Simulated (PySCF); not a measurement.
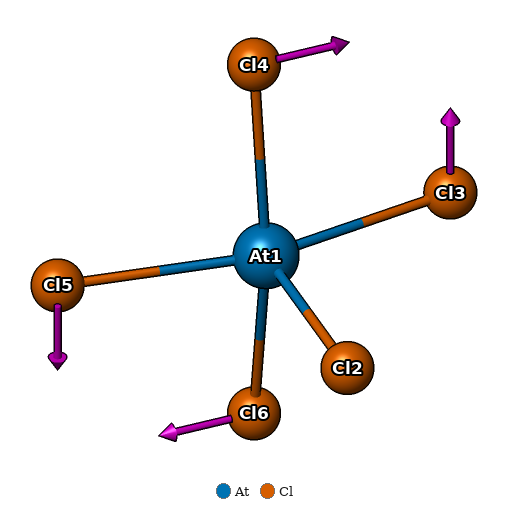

The arrows show one normal mode. Harmonic vibrations computed with RKS-based B3LYP, At def2-SVP with ECP60, Cl def2-SVP; scalar-relativistic core potentials; density fitting (PySCF 2.14.0) at a stationary point of the same level.

Question: Describe the motion.

Answer: Mostly Cl–At–Cl bending.

Question: At what wavenumber does it lie?

Answer: 124 cm⁻¹, infrared intensity 0.0 km/mol; it is mode 7 of 12 counted from the lowest.

The run warned: a mode under 25 cm-1 is near the numerical noise.

Its softest mode lies under 30 cm⁻¹, so another, bent or twisted shape can't be ruled out.

The PySCF run behind this (6 atoms in its input) needed 44 s of wall time on 4 threads (processor not recorded).
